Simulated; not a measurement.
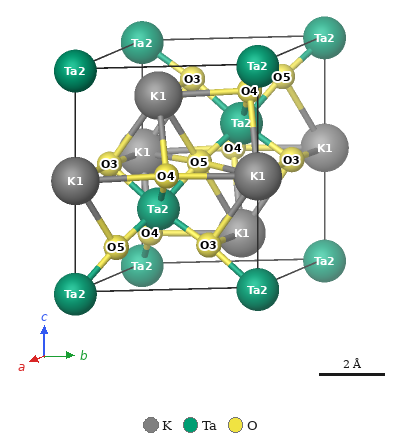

*The structure (ball-and-stick view of the cell 3 times as large as that of the calculation, set on its symmetry axes, seen slightly off an axis; atoms are numbered from 1 in the order of the input). An atom can appear more than once, as a periodic image.*

## Single-point calculation of KTaO3

KTaO3 (5 atoms in the cell), computed with DFT PBE, scalar-relativistic, plane waves, PAW, no spin polarisation.

The structure was made by a generator, so it may or may not be a known phase. Figures and captions count atoms from 1; the log counts them from 0 in places.

Input file:
```yaml
crystal:
  lattice:
    - [2.8535446109, 1.6474947492, 2.3321957421]
    - [-2.8535446109, 1.6474947492, 2.3321957421]
    - [0.0, -3.2949894984, 2.3321957421]
  atoms:
    - { symbol: K, position: [0.4971827041, 0.4971827041, 0.4971827041] }
    - { symbol: Ta, position: [0.9897456227, 0.9897456227, 0.9897456227] }
    - { symbol: O, position: [0.0108064241, 0.0108064241, 0.5036203474] }
    - { symbol: O, position: [0.5036203474, 0.0108064241, 0.0108064241] }
    - { symbol: O, position: [0.0108064241, 0.5036203474, 0.0108064241] }
basis:
  ecutwfc: 420
kpoints:
  mp_grid: { grid: [6, 6, 6] }
hamiltonian:
  xc: pbe
scf:
  occupations: { method: gaussian, width: 0.1 }
  lower_state_search: "off"
output:
  forces: true
  stress: true
  eigenvalues: true
```

Launched with:
```bash
dft run input.yaml --threads 1 --pin off --max-ram 2560MiB --backend cpu --events-out ev --progress --plain --runs-dir out
```

The program's output:
```
Engine: dft, x86_64-unknown-linux-gnu
Pseudopotentials: kind: paw
Pseudopotential: K, paw, valence charge 9, recommended cutoff 420 eV (normal), K.paw
Pseudopotential: Ta, paw, valence charge 13, recommended cutoff 420 eV (normal), Ta.paw
Pseudopotential: O, paw, valence charge 6, recommended cutoff 420 eV (normal), O.paw
Functional definition: PBE
  parameter kappa = 0.804
  parameter beta = 0.06672455060314922
  exchange = pbe_x(kappa = kappa, mu = beta*pi^2/3)
  correlation = pbe_c(beta = beta)
Crystal: 5 atoms, lattice volume = 65.785 Å³
Basis set: ecut = 420 eV, 1309 PW (Γ), exchange–correlation on 54×54×54 points (8 copies of the dense FFT grid, shifted against one another)
Bands: 25, of which v1, the nominal top of the filled ones, is band 20 counted from 1 (19 counted from 0)
Symmetry: 6 space group operations
Space group: R3m (ITA 160), of the structure as read, at distance tolerance 4.0e-5 Å
k-points: 32 of 216 (time reversal used)
Non-local potential: K, projectors of the file, l = 0: 3, l = 1: 2, l = 2: 2
Non-local potential: Ta, projectors of the file, l = 0: 3, l = 1: 2, l = 2: 2, l = 3: 1
Non-local potential: O, projectors of the file, l = 0: 2, l = 1: 2, l = 2: 1
PAW form: soft (Blöchl's): semilocal exchange-correlation on the pseudo side does not see the compensation charge
PAW one-centre angular grid: K, 110 points (default); XC on 64 Gauss nodes
PAW one-centre angular grid: Ta, 590 points (default); XC on 64 Gauss nodes
PAW one-centre angular grid: O, 110 points (default); XC on 64 Gauss nodes
Initial density: superposition of atomic densities (neutral atoms: chi_scale 0, normalization atom), corrected by the library's trained network
Initial wavefunctions: pseudopotential atomic-orbital guess
Functional: x = pbe(κ = 0.804, μ = 0.2195149727645171), c = pbe(β = 0.06672455060314922)
SCF iter   1: F=—  HF=-13178.209875 eV  |F-HF|=—  |Δ(HF+E_count)|=         —  Δρ=1.33e-3  dr2=6.36e-4  ethr=1.77e-3  ⟨swp⟩=5.8  Hψ=3904  notcnv=0
preconditioner: auto → Resta (q_TF=auto, 2.511 Å⁻¹)  ε∞=4.8  [insulator: Δε(μ)=2.369 eV  Ē_g=12.939 eV  σ=0.100 eV  W_gap=1.00  n_scr=18 (ndim 8)  ℏωp=25.1 eV  f_vac=0.015  D(μ)=0.00/eV (n_scr^D=0)  ε∞_Penn≈4.8]
SCF iter   2: F=—  HF=-13178.210326 eV  |F-HF|=—  |Δ(HF+E_count)|=   4.52e-4  Δρ=6.34e-4  dr2=1.03e-4  ethr=1.59e-6  ⟨swp⟩=2.0  Hψ=1696  notcnv=0
SCF iter   3: F=—  HF=-13178.210454 eV  |F-HF|=—  |Δ(HF+E_count)|=   1.28e-4  Δρ=3.31e-4  dr2=2.55e-5  ethr=2.57e-7  ⟨swp⟩=2.0  Hψ=1051  notcnv=0
SCF iter   4: F=—  HF=-13178.209852 eV  |F-HF|=—  |Δ(HF+E_count)|=   6.03e-4  Δρ=1.05e-4  dr2=3.44e-6  ethr=6.37e-8  ⟨swp⟩=2.1  Hψ=1346  notcnv=0
SCF iter   5: F=—  HF=-13178.209857 eV  |F-HF|=—  |Δ(HF+E_count)|=   5.90e-6  Δρ=1.50e-5  dr2=1.36e-7  ethr=8.61e-9  ⟨swp⟩=2.1  Hψ=1159  notcnv=0
SCF iter   6: F=-13178.209858 eV  HF=-13178.209858 eV  |F-HF|=1.82e-11  |Δ(HF+E_count)|=   1.01e-7  Δρ=3.32e-6  dr2=5.79e-9  ethr=2.50e-10  ⟨swp⟩=7.7  Hψ=3374  notcnv=0
SCF 1 converged in 6 iterations: F = -13178.209858 eV  dr2 = 5.79e-9
  greatest PAW one-centre occupation: 0.999 electrons in one spin orbital (limit 2), on the Ta atom at site 1 (counted from 0), in its partial waves of l = 0
```

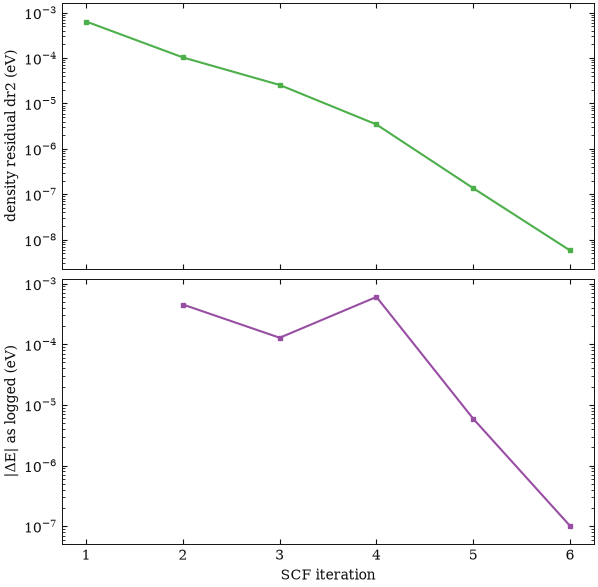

*Convergence of the self-consistent field: density residual dr2 and size of the energy change against the SCF iteration.*

The residual falls at every step.

```
SCF converged after 6 iterations
Free energy (F): -13178.209858 eV
Harris-Foulkes:  -13178.209858 eV  (|F-HF|=1.82e-11)
Internal energy: -13178.209858 eV  (E = F + TS)
E sigma→0 (E₀):  -13178.209858 eV
Fermi energy:    9.475914 eV
--- Per-component energies (eV) ---
  E_band       = -271.337711
  E_kinetic    = 1142.558447
  E_local      = -2267.740691  (includes V_loc(G=0)·N_el)
  E_nonlocal   = 170.031811
  E_hartree    = 791.967311
  E_xc         = -575.126904
  E_vxc        = -651.545698  (∫ρ·V_xc dr)
  E_paw        = -9652.403605  (= ΣΔE_a)
  E_vpaw       = -248.583971  (= ΣTr[D̂ρ^β])
  E_aug_tail   = 0.007435  (compensation charges beyond the density's cutoff)
  E_ewald      = -2787.503661
  E_smearing   = -0.000000  (= −TS)
  E_closure    = 0.000000  (closes the sum)
  Σ components = -13178.209858   (vs F -13178.209858, Δ=0.00e0)
--- Forces (eV/Å), atoms counted from 1 ---
  atom   1  K      0.00000000    -0.00000000    -0.00043552
  atom   2  Ta    -0.00000000     0.00000000     0.07407951
  atom   3  O      0.00000000    -0.45630878    -0.02453301
  atom   4  O      0.39517500     0.22815439    -0.02453301
  atom   5  O     -0.39517500     0.22815439    -0.02453301
  max |Σ_I F_I| component: 4.50e-5 eV/Å
--- Stress (GPa, compression-positive) ---
       -1.557822      -0.000000      -0.000000
       -0.000000      -1.557822      -0.000000
       -0.000000      -0.000000      -1.066196
  P = ⅓ Tr σ = -1.3939 GPa (-13.939 kbar)
--- Band table (eV; the first three rows and the last of 32) ---
  k-point 0: bands = ["-59.3554", "-25.8397", "-25.8397", "-25.8360", "-19.0414", "-9.0986", "-8.3983", "-8.3983", "-2.5837", "-2.5815", "-2.5815", "5.8205", "5.8729", "5.8729", "7.1834", "7.1834", "7.2962", "7.4385", "7.5612", "7.5612", "10.6683", "10.6683", "10.8301", "14.5960", "14.8222"]
  k-point 1: bands = ["-59.3553", "-25.8574", "-25.8390", "-25.8363", "-19.0358", "-9.0310", "-8.3931", "-8.2676", "-2.5752", "-2.5732", "-2.5509", "5.1763", "5.8185", "5.8394", "6.7791", "6.8545", "7.1077", "7.1554", "7.4095", "7.5007", "10.7454", "11.3302", "11.3571", "14.8344", "15.0008"]
  k-point 2: bands = ["-59.3552", "-25.8946", "-25.8375", "-25.8349", "-19.0245", "-8.9807", "-8.3827", "-7.8766", "-2.5572", "-2.5564", "-2.4896", "3.7550", "5.7551", "5.7577", "6.3074", "6.3293", "6.4929", "6.9375", "7.3159", "7.4404", "10.8235", "12.4938", "12.5892", "14.8475", "15.8143"]
  k-point 31: bands = ["-59.3545", "-25.9070", "-25.9070", "-25.9032", "-18.9934", "-7.6253", "-7.5997", "-7.5997", "-2.8024", "-2.8024", "-2.7991", "2.8883", "3.1759", "3.1759", "4.5365", "4.5365", "4.5859", "8.2750", "8.2750", "8.2853", "14.2990", "14.4712", "14.4712", "17.0493", "17.0493"]
```

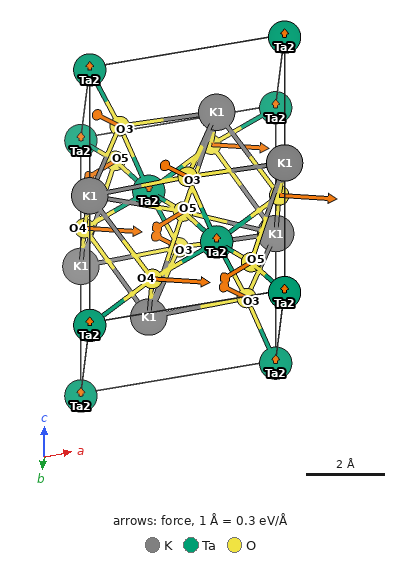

*Forces on the atoms as orange arrows (ball-and-stick view of the cell 3 times as large as that of the calculation, set on its symmetry axes, seen at an oblique angle; atoms are numbered from 1 in the order of the input).*

The largest act on all 3 O atoms (0.46 eV/Å). The geometry is not a stationary point of this energy.

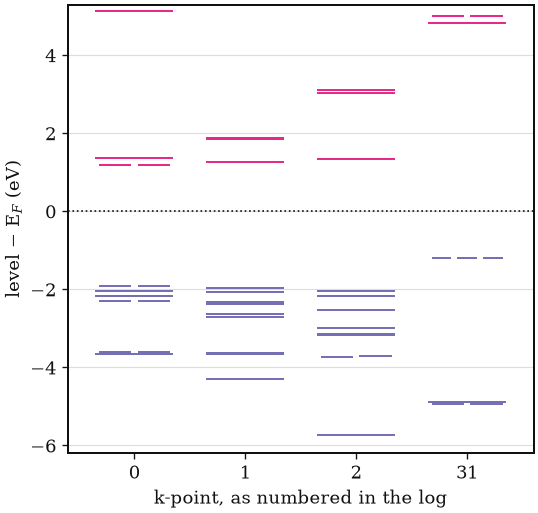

*Kohn–Sham levels near the Fermi level (dotted) at the few k-points that the log prints; levels within 0.02 eV of each other stand side by side.*

Among these points the highest filled and lowest empty levels are 2.38 eV apart, which is the gap on the mesh.

Summary:

```tsv
quantity	value
outcome	converged
space group (tolerance 0.01 Å)	R3m (160)
electrons treated	40
free energy	−13178.2099 eV
Fermi energy	9.476 eV
gap on the k-point mesh	2.38 eV
pressure	−1.39 GPa
largest force (length of the vector)	0.457 eV/Å
hardware	1 thread of Intel Xeon @ 2.70GHz, 189 GiB of memory available, shared host
wall time	3.9 s
peak memory	0.38 GiB
```

Notes:

Spin–orbit coupling is left out, which matters for Ta.
